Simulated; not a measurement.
**Run report: WH2F4, molecular dynamics (part 1 of 3)**

WH2F4, computed with RHF/def2-SVP.

It belongs to a series of runs on one base structure; here: dynamics from the highest image of the converged band. Figures and captions count atoms from 1; the log counts them from 0 in places.

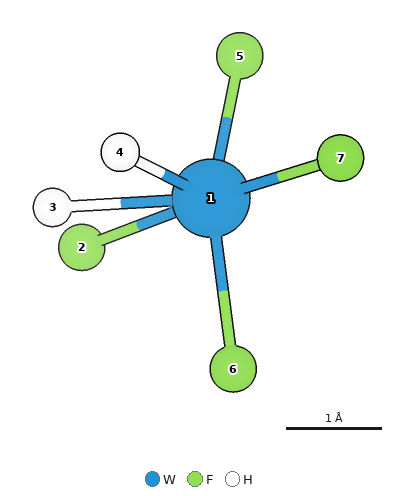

*The input geometry (ball-and-stick view, seen at a tilt; atoms are numbered from 1 in the order of the input). Sticks mark near contacts.*

Bond lengths as drawn: F–W 1.82 to 2.09 Å and H–W 1.65 to 1.71 Å.

### Results in brief

| quantity | value |
| --- | --- |
| outcome | finished |
| mean temperature over the second half | 2024 K |
| trajectory | 200 steps, 100 fs |
| ensemble | nve |
| temperature in the input | 300.0 K |
| time step | 0.5 fs |
| potential energy (last step) | −12654.1921 eV |
| mean-field energy (last step) | −12654.1921 eV |
| largest force (length of the vector) (last step) | 3.567 eV/Å |
| hardware | 1 thread of Arm Neoverse V2, 24 GiB of memory available, shared host |
| wall time | 7.6 min |
| peak memory | 0.19 GiB |

### Notes

So short a trajectory is not equilibrated.

### The input
```yaml
crystal:
  periodic: [false, false, false]
  atoms:
    - { symbol: W, position_ang: [-0.060006, -0.16201, -0.076725] }
    - { symbol: F, position_ang: [0.295015, -0.346359, 1.975209] }
    - { symbol: H, position_ang: [0.846735, 0.492239, 1.214001] }
    - { symbol: H, position_ang: [0.918511, 1.086436, -0.548488] }
    - { symbol: F, position_ang: [-1.640093, 0.605815, 0.412206] }
    - { symbol: F, position_ang: [0.944112, -1.67538, -0.240485] }
    - { symbol: F, position_ang: [-0.494675, -0.130739, -1.926218] }
basis:
  gaussian: { orbitals: def2-SVP }
hamiltonian:
  xc: hf
md:
  timestep: 0.5
  n_steps: 200
  ensemble: nve
  temperature: 300.0
  initial_velocities: maxwell_boltzmann
  seed: 7807
```

Launched with:
```bash
dft run input.yaml --threads 1 --pin off --max-ram 2048MiB --backend cpu --events-out ev --progress --plain --runs-dir out
```

### Log
```
Engine: dft, aarch64-unknown-linux-gnu
Functional definition: HF
  exchange = exact_x
  correlation = 0
1018 factors; integrals over basis functions are off by at most 3.2e-4 eV
mean field evaluation 1: about -12644.7854 eV, gradient 6.2e1 eV
mean field evaluation 2: about -12644.9803 eV, gradient 6.3e1 eV
mean field evaluation 4: about -12652.9627 eV, gradient 3.8e0 eV
mean field evaluation 8: about -12653.1043 eV, gradient 9.3e-1 eV
mean field -12653.11496836 eV, -464.9933984978 hartree, gradient 2.3e-5 eV, S^2 0.000000; 0 other end points of the search recorded, 0 dependent functions left out
the calculation of the forces begins
reference -12653.11496836 eV, -464.9933984978 hartree; 26, 26 occupied and 72, 72 virtual orbitals, 1018 factors
md step     0: t =     0.00 fs  T =   300.0 K  F+E_penalty+E_count = -12653.11496836 eV  E_kin = 0.193890 eV  conserved = -12652.92107836 eV  (50 SCF iters)
these checks for a lower state are left out or cut short: starts, cluster_reference, orbital_swaps, neighbouring_geometries, increment
1018 factors; integrals over basis functions are off by at most 3.0e-4 eV
mean field evaluation 16: about -12652.7839 eV, gradient 5.4e0 eV
mean field -12653.11419786 eV, -464.9933701823 hartree, gradient 1.8e-5 eV, S^2 0.000000; 0 other end points of the search recorded, 0 dependent functions left out
the calculation of the forces begins
reference -12653.11419786 eV, -464.9933701823 hartree; 26, 26 occupied and 72, 72 virtual orbitals, 1018 factors
md step     1: t =     0.50 fs  T =   298.8 K  F+E_penalty+E_count = -12653.11419786 eV  E_kin = 0.193135 eV  conserved = -12652.92106267 eV  (54 SCF iters)
[... from here on the SCF iterations and repeated set-up lines of each step are left out, up to the last step ...]
md step     2: t =     1.00 fs  T =   295.7 K  F+E_penalty+E_count = -12653.11215282 eV  E_kin = 0.191120 eV  conserved = -12652.92103298 eV  (53 SCF iters)
md step     3: t =     1.50 fs  T =   291.3 K  F+E_penalty+E_count = -12653.10928267 eV  E_kin = 0.188290 eV  conserved = -12652.92099256 eV  (58 SCF iters)
md step     4: t =     2.00 fs  T =   286.7 K  F+E_penalty+E_count = -12653.10621170 eV  E_kin = 0.185267 eV  conserved = -12652.92094479 eV  (57 SCF iters)
md step     5: t =     2.50 fs  T =   282.8 K  F+E_penalty+E_count = -12653.10368568 eV  E_kin = 0.182793 eV  conserved = -12652.92089239 eV  (59 SCF iters)
md step     6: t =     3.00 fs  T =   281.1 K  F+E_penalty+E_count = -12653.10252853 eV  E_kin = 0.181692 eV  conserved = -12652.92083681 eV  (59 SCF iters)
md step     7: t =     3.50 fs  T =   282.9 K  F+E_penalty+E_count = -12653.10361842 eV  E_kin = 0.182840 eV  conserved = -12652.92077800 eV  (58 SCF iters)
md step     8: t =     4.00 fs  T =   289.6 K  F+E_penalty+E_count = -12653.10788973 eV  E_kin = 0.187176 eV  conserved = -12652.92071414 eV  (58 SCF iters)
md step     9: t =     4.50 fs  T =   302.8 K  F+E_penalty+E_count = -12653.11636349 eV  E_kin = 0.195721 eV  conserved = -12652.92064252 eV  (63 SCF iters)
md step    10: t =     5.00 fs  T =   324.4 K  F+E_penalty+E_count = -12653.13019796 eV  E_kin = 0.209637 eV  conserved = -12652.92056104 eV  (57 SCF iters)
md step    11: t =     5.50 fs  T =   356.3 K  F+E_penalty+E_count = -12653.15073428 eV  E_kin = 0.230262 eV  conserved = -12652.92047271 eV  (56 SCF iters)
md step    12: t =     6.00 fs  T =   400.9 K  F+E_penalty+E_count = -12653.17947309 eV  E_kin = 0.259076 eV  conserved = -12652.92039662 eV  (57 SCF iters)
md step    13: t =     6.50 fs  T =   460.2 K  F+E_penalty+E_count = -12653.21783821 eV  E_kin = 0.297454 eV  conserved = -12652.92038439 eV  (58 SCF iters)
md step    14: t =     7.00 fs  T =   535.2 K  F+E_penalty+E_count = -12653.26647762 eV  E_kin = 0.345929 eV  conserved = -12652.92054846 eV  (59 SCF iters)
md step    15: t =     7.50 fs  T =   623.0 K  F+E_penalty+E_count = -12653.32374288 eV  E_kin = 0.402662 eV  conserved = -12652.92108046 eV  (60 SCF iters)
md step    16: t =     8.00 fs  T =   713.3 K  F+E_penalty+E_count = -12653.38318854 eV  E_kin = 0.460996 eV  conserved = -12652.92219227 eV  (72 SCF iters)
md step    17: t =     8.50 fs  T =   785.0 K  F+E_penalty+E_count = -12653.43118439 eV  E_kin = 0.507358 eV  conserved = -12652.92382675 eV  (92 SCF iters)
md step    18: t =     9.00 fs  T =   810.7 K  F+E_penalty+E_count = -12653.44902913 eV  E_kin = 0.523969 eV  conserved = -12652.92506054 eV  (73 SCF iters)
md step    19: t =     9.50 fs  T =   779.0 K  F+E_penalty+E_count = -12653.42737838 eV  E_kin = 0.503451 eV  conserved = -12652.92392783 eV  (73 SCF iters)
md step    20: t =    10.00 fs  T =   731.4 K  F+E_penalty+E_count = -12653.39233313 eV  E_kin = 0.472677 eV  conserved = -12652.91965574 eV  (76 SCF iters)
md step    21: t =    10.50 fs  T =   763.5 K  F+E_penalty+E_count = -12653.40969568 eV  E_kin = 0.493418 eV  conserved = -12652.91627735 eV  (73 SCF iters)
md step    22: t =    11.00 fs  T =   939.2 K  F+E_penalty+E_count = -12653.52593356 eV  E_kin = 0.607029 eV  conserved = -12652.91890408 eV  (74 SCF iters)
md step    23: t =    11.50 fs  T =  1203.2 K  F+E_penalty+E_count = -12653.70266268 eV  E_kin = 0.777622 eV  conserved = -12652.92504048 eV  (75 SCF iters)
md step    24: t =    12.00 fs  T =  1427.3 K  F+E_penalty+E_count = -12653.85096929 eV  E_kin = 0.922471 eV  conserved = -12652.92849809 eV  (74 SCF iters)
md step    25: t =    12.50 fs  T =  1529.7 K  F+E_penalty+E_count = -12653.91643826 eV  E_kin = 0.988627 eV  conserved = -12652.92781158 eV  (61 SCF iters)
md step    26: t =    13.00 fs  T =  1516.1 K  F+E_penalty+E_count = -12653.90500059 eV  E_kin = 0.979874 eV  conserved = -12652.92512696 eV  (73 SCF iters)
md step    27: t =    13.50 fs  T =  1443.6 K  F+E_penalty+E_count = -12653.85540550 eV  E_kin = 0.933005 eV  conserved = -12652.92240080 eV  (74 SCF iters)
md step    28: t =    14.00 fs  T =  1376.0 K  F+E_penalty+E_count = -12653.80975192 eV  E_kin = 0.889322 eV  conserved = -12652.92042999 eV  (73 SCF iters)
md step    29: t =    14.50 fs  T =  1362.2 K  F+E_penalty+E_count = -12653.79976428 eV  E_kin = 0.880416 eV  conserved = -12652.91934854 eV  (72 SCF iters)
md step    30: t =    15.00 fs  T =  1430.2 K  F+E_penalty+E_count = -12653.84348073 eV  E_kin = 0.924368 eV  conserved = -12652.91911291 eV  (72 SCF iters)
md step    31: t =    15.50 fs  T =  1586.8 K  F+E_penalty+E_count = -12653.94525961 eV  E_kin = 1.025540 eV  conserved = -12652.91971987 eV  (72 SCF iters)
md step    32: t =    16.00 fs  T =  1817.0 K  F+E_penalty+E_count = -12654.09559146 eV  E_kin = 1.174344 eV  conserved = -12652.92124739 eV  (72 SCF iters)
md step    33: t =    16.50 fs  T =  2083.2 K  F+E_penalty+E_count = -12654.27006997 eV  E_kin = 1.346348 eV  conserved = -12652.92372204 eV  (71 SCF iters)
md step    34: t =    17.00 fs  T =  2325.7 K  F+E_penalty+E_count = -12654.42975452 eV  E_kin = 1.503078 eV  conserved = -12652.92667661 eV  (74 SCF iters)
md step    35: t =    17.50 fs  T =  2477.4 K  F+E_penalty+E_count = -12654.52960212 eV  E_kin = 1.601162 eV  conserved = -12652.92844023 eV  (71 SCF iters)
md step    36: t =    18.00 fs  T =  2503.0 K  F+E_penalty+E_count = -12654.54405737 eV  E_kin = 1.617681 eV  conserved = -12652.92637589 eV  (72 SCF iters)
md step    37: t =    18.50 fs  T =  2447.8 K  F+E_penalty+E_count = -12654.50251236 eV  E_kin = 1.582045 eV  conserved = -12652.92046693 eV  (70 SCF iters)
md step    38: t =    19.00 fs  T =  2425.2 K  F+E_penalty+E_count = -12654.48424968 eV  E_kin = 1.567394 eV  conserved = -12652.91685532 eV  (68 SCF iters)
md step    39: t =    19.50 fs  T =  2500.0 K  F+E_penalty+E_count = -12654.53607667 eV  E_kin = 1.615719 eV  conserved = -12652.92035786 eV  (68 SCF iters)
md step    40: t =    20.00 fs  T =  2608.9 K  F+E_penalty+E_count = -12654.61220860 eV  E_kin = 1.686122 eV  conserved = -12652.92608699 eV  (70 SCF iters)
md step    41: t =    20.50 fs  T =  2641.8 K  F+E_penalty+E_count = -12654.63538415 eV  E_kin = 1.707369 eV  conserved = -12652.92801542 eV  (73 SCF iters)
md step    42: t =    21.00 fs  T =  2555.7 K  F+E_penalty+E_count = -12654.57800927 eV  E_kin = 1.651774 eV  conserved = -12652.92623543 eV  (70 SCF iters)
md step    43: t =    21.50 fs  T =  2387.2 K  F+E_penalty+E_count = -12654.46617186 eV  E_kin = 1.542825 eV  conserved = -12652.92334640 eV  (138 SCF iters)
md step    44: t =    22.00 fs  T =  2202.6 K  F+E_penalty+E_count = -12654.34450510 eV  E_kin = 1.423548 eV  conserved = -12652.92095703 eV  (72 SCF iters)
md step    45: t =    22.50 fs  T =  2060.7 K  F+E_penalty+E_count = -12654.25133198 eV  E_kin = 1.331838 eV  conserved = -12652.91949441 eV  (75 SCF iters)
md step    46: t =    23.00 fs  T =  1998.7 K  F+E_penalty+E_count = -12654.21070642 eV  E_kin = 1.291786 eV  conserved = -12652.91892085 eV  (73 SCF iters)
md step    47: t =    23.50 fs  T =  2031.4 K  F+E_penalty+E_count = -12654.23208871 eV  E_kin = 1.312903 eV  conserved = -12652.91918521 eV  (71 SCF iters)
md step    48: t =    24.00 fs  T =  2151.4 K  F+E_penalty+E_count = -12654.31081852 eV  E_kin = 1.390449 eV  conserved = -12652.92036997 eV  (71 SCF iters)
md step    49: t =    24.50 fs  T =  2327.7 K  F+E_penalty+E_count = -12654.42703129 eV  E_kin = 1.504410 eV  conserved = -12652.92262109 eV  (75 SCF iters)
md step    50: t =    25.00 fs  T =  2504.3 K  F+E_penalty+E_count = -12654.54426939 eV  E_kin = 1.618502 eV  conserved = -12652.92576706 eV  (74 SCF iters)
md step    51: t =    25.50 fs  T =  2607.8 K  F+E_penalty+E_count = -12654.61388629 eV  E_kin = 1.685409 eV  conserved = -12652.92847721 eV  (70 SCF iters)
md step    52: t =    26.00 fs  T =  2583.1 K  F+E_penalty+E_count = -12654.59712283 eV  E_kin = 1.669425 eV  conserved = -12652.92769741 eV  (69 SCF iters)
md step    53: t =    26.50 fs  T =  2455.9 K  F+E_penalty+E_count = -12654.50873301 eV  E_kin = 1.587260 eV  conserved = -12652.92147279 eV  (75 SCF iters)
md step    54: t =    27.00 fs  T =  2355.0 K  F+E_penalty+E_count = -12654.43727126 eV  E_kin = 1.522013 eV  conserved = -12652.91525785 eV  (72 SCF iters)
md step    55: t =    27.50 fs  T =  2396.0 K  F+E_penalty+E_count = -12654.46607914 eV  E_kin = 1.548555 eV  conserved = -12652.91752448 eV  (75 SCF iters)
md step    56: t =    28.00 fs  T =  2537.7 K  F+E_penalty+E_count = -12654.56520977 eV  E_kin = 1.640125 eV  conserved = -12652.92508458 eV  (72 SCF iters)
md step    57: t =    28.50 fs  T =  2634.0 K  F+E_penalty+E_count = -12654.63136262 eV  E_kin = 1.702362 eV  conserved = -12652.92900042 eV  (70 SCF iters)
md step    58: t =    29.00 fs  T =  2597.2 K  F+E_penalty+E_count = -12654.60635712 eV  E_kin = 1.678596 eV  conserved = -12652.92776125 eV  (70 SCF iters)
md step    59: t =    29.50 fs  T =  2446.6 K  F+E_penalty+E_count = -12654.50578204 eV  E_kin = 1.581232 eV  conserved = -12652.92454957 eV  (70 SCF iters)
md step    60: t =    30.00 fs  T =  2253.1 K  F+E_penalty+E_count = -12654.37784631 eV  E_kin = 1.456152 eV  conserved = -12652.92169398 eV  (73 SCF iters)
md step    61: t =    30.50 fs  T =  2085.7 K  F+E_penalty+E_count = -12654.26788326 eV  E_kin = 1.348007 eV  conserved = -12652.91987632 eV  (70 SCF iters)
md step    62: t =    31.00 fs  T =  1991.1 K  F+E_penalty+E_count = -12654.20587602 eV  E_kin = 1.286823 eV  conserved = -12652.91905280 eV  (71 SCF iters)
md step    63: t =    31.50 fs  T =  1990.9 K  F+E_penalty+E_count = -12654.20578825 eV  E_kin = 1.286695 eV  conserved = -12652.91909325 eV  (74 SCF iters)
md step    64: t =    32.00 fs  T =  2084.2 K  F+E_penalty+E_count = -12654.26704909 eV  E_kin = 1.347044 eV  conserved = -12652.92000472 eV  (71 SCF iters)
md step    65: t =    32.50 fs  T =  2247.5 K  F+E_penalty+E_count = -12654.37447362 eV  E_kin = 1.452560 eV  conserved = -12652.92191369 eV  (72 SCF iters)
md step    66: t =    33.00 fs  T =  2432.5 K  F+E_penalty+E_count = -12654.49689155 eV  E_kin = 1.572094 eV  conserved = -12652.92479737 eV  (72 SCF iters)
md step    67: t =    33.50 fs  T =  2570.0 K  F+E_penalty+E_count = -12654.58881049 eV  E_kin = 1.660994 eV  conserved = -12652.92781630 eV  (72 SCF iters)
md step    68: t =    34.00 fs  T =  2593.8 K  F+E_penalty+E_count = -12654.60491174 eV  E_kin = 1.676360 eV  conserved = -12652.92855165 eV  (74 SCF iters)
md step    69: t =    34.50 fs  T =  2493.6 K  F+E_penalty+E_count = -12654.53590341 eV  E_kin = 1.611590 eV  conserved = -12652.92431371 eV  (73 SCF iters)
md step    70: t =    35.00 fs  T =  2358.8 K  F+E_penalty+E_count = -12654.44206931 eV  E_kin = 1.524503 eV  conserved = -12652.91756661 eV  (73 SCF iters)
md step    71: t =    35.50 fs  T =  2316.6 K  F+E_penalty+E_count = -12654.41378533 eV  E_kin = 1.497204 eV  conserved = -12652.91658159 eV  (75 SCF iters)
md step    72: t =    36.00 fs  T =  2385.0 K  F+E_penalty+E_count = -12654.46406248 eV  E_kin = 1.541417 eV  conserved = -12652.92264587 eV  (75 SCF iters)
md step    73: t =    36.50 fs  T =  2451.8 K  F+E_penalty+E_count = -12654.51232592 eV  E_kin = 1.584597 eV  conserved = -12652.92772893 eV  (74 SCF iters)
md step    74: t =    37.00 fs  T =  2412.6 K  F+E_penalty+E_count = -12654.48703640 eV  E_kin = 1.559243 eV  conserved = -12652.92779335 eV  (75 SCF iters)
md step    75: t =    37.50 fs  T =  2259.5 K  F+E_penalty+E_count = -12654.38532352 eV  E_kin = 1.460341 eV  conserved = -12652.92498222 eV  (74 SCF iters)
md step    76: t =    38.00 fs  T =  2052.5 K  F+E_penalty+E_count = -12654.24852871 eV  E_kin = 1.326550 eV  conserved = -12652.92197834 eV  (75 SCF iters)
md step    77: t =    38.50 fs  T =  1862.2 K  F+E_penalty+E_count = -12654.12346189 eV  E_kin = 1.203569 eV  conserved = -12652.91989324 eV  (75 SCF iters)
md step    78: t =    39.00 fs  T =  1740.7 K  F+E_penalty+E_count = -12654.04384915 eV  E_kin = 1.124984 eV  conserved = -12652.91886499 eV  (74 SCF iters)
md step    79: t =    39.50 fs  T =  1714.2 K  F+E_penalty+E_count = -12654.02669455 eV  E_kin = 1.107893 eV  conserved = -12652.91880124 eV  (73 SCF iters)
md step    80: t =    40.00 fs  T =  1784.4 K  F+E_penalty+E_count = -12654.07299263 eV  E_kin = 1.153280 eV  conserved = -12652.91971218 eV  (75 SCF iters)
md step    81: t =    40.50 fs  T =  1927.6 K  F+E_penalty+E_count = -12654.16754023 eV  E_kin = 1.245788 eV  conserved = -12652.92175215 eV  (128 SCF iters)
md step    82: t =    41.00 fs  T =  2092.3 K  F+E_penalty+E_count = -12654.27725796 eV  E_kin = 1.352285 eV  conserved = -12652.92497323 eV  (72 SCF iters)
md step    83: t =    41.50 fs  T =  2202.7 K  F+E_penalty+E_count = -12654.35219758 eV  E_kin = 1.423615 eV  conserved = -12652.92858276 eV  (73 SCF iters)
md step    84: t =    42.00 fs  T =  2182.6 K  F+E_penalty+E_count = -12654.34049877 eV  E_kin = 1.410628 eV  conserved = -12652.92987059 eV  (72 SCF iters)
md step    85: t =    42.50 fs  T =  2018.9 K  F+E_penalty+E_count = -12654.23008921 eV  E_kin = 1.304829 eV  conserved = -12652.92525987 eV  (61 SCF iters)
md step    86: t =    43.00 fs  T =  1821.5 K  F+E_penalty+E_count = -12654.09423048 eV  E_kin = 1.177259 eV  conserved = -12652.91697155 eV  (73 SCF iters)
md step    87: t =    43.50 fs  T =  1756.2 K  F+E_penalty+E_count = -12654.05031282 eV  E_kin = 1.135011 eV  conserved = -12652.91530135 eV  (73 SCF iters)
md step    88: t =    44.00 fs  T =  1855.2 K  F+E_penalty+E_count = -12654.12149971 eV  E_kin = 1.199031 eV  conserved = -12652.92246920 eV  (79 SCF iters)
md step    89: t =    44.50 fs  T =  1979.6 K  F+E_penalty+E_count = -12654.20785708 eV  E_kin = 1.279410 eV  conserved = -12652.92844707 eV  (75 SCF iters)
md step    90: t =    45.00 fs  T =  1994.4 K  F+E_penalty+E_count = -12654.21735040 eV  E_kin = 1.288998 eV  conserved = -12652.92835200 eV  (77 SCF iters)
md step    91: t =    45.50 fs  T =  1883.4 K  F+E_penalty+E_count = -12654.14224508 eV  E_kin = 1.217216 eV  conserved = -12652.92502941 eV  (76 SCF iters)
md step    92: t =    46.00 fs  T =  1710.8 K  F+E_penalty+E_count = -12654.02736221 eV  E_kin = 1.105683 eV  conserved = -12652.92167921 eV  (80 SCF iters)
md step    93: t =    46.50 fs  T =  1552.7 K  F+E_penalty+E_count = -12653.92295449 eV  E_kin = 1.003478 eV  conserved = -12652.91947637 eV  (78 SCF iters)
md step    94: t =    47.00 fs  T =  1462.7 K  F+E_penalty+E_count = -12653.86384339 eV  E_kin = 0.945355 eV  conserved = -12652.91848880 eV  (81 SCF iters)
md step    95: t =    47.50 fs  T =  1466.0 K  F+E_penalty+E_count = -12653.86606728 eV  E_kin = 0.947465 eV  conserved = -12652.91860212 eV  (73 SCF iters)
md step    96: t =    48.00 fs  T =  1559.3 K  F+E_penalty+E_count = -12653.92768108 eV  E_kin = 1.007793 eV  conserved = -12652.91988803 eV  (76 SCF iters)
md step    97: t =    48.50 fs  T =  1710.1 K  F+E_penalty+E_count = -12654.02782098 eV  E_kin = 1.105247 eV  conserved = -12652.92257405 eV  (68 SCF iters)
md step    98: t =    49.00 fs  T =  1853.9 K  F+E_penalty+E_count = -12654.12468753 eV  E_kin = 1.198154 eV  conserved = -12652.92653379 eV  (74 SCF iters)
md step    99: t =    49.50 fs  T =  1904.3 K  F+E_penalty+E_count = -12654.16079650 eV  E_kin = 1.230755 eV  conserved = -12652.93004189 eV  (74 SCF iters)
md step   100: t =    50.00 fs  T =  1801.4 K  F+E_penalty+E_count = -12654.09313504 eV  E_kin = 1.164269 eV  conserved = -12652.92886560 eV  (73 SCF iters)
md step   101: t =    50.50 fs  T =  1598.8 K  F+E_penalty+E_count = -12653.95390333 eV  E_kin = 1.033311 eV  conserved = -12652.92059226 eV  (74 SCF iters)
md step   102: t =    51.00 fs  T =  1481.2 K  F+E_penalty+E_count = -12653.87101225 eV  E_kin = 0.957277 eV  conserved = -12652.91373557 eV  (75 SCF iters)
md step   103: t =    51.50 fs  T =  1582.3 K  F+E_penalty+E_count = -12653.94126084 eV  E_kin = 1.022653 eV  conserved = -12652.91860778 eV  (76 SCF iters)
md step   104: t =    52.00 fs  T =  1807.9 K  F+E_penalty+E_count = -12654.09625265 eV  E_kin = 1.168466 eV  conserved = -12652.92778706 eV  (78 SCF iters)
```
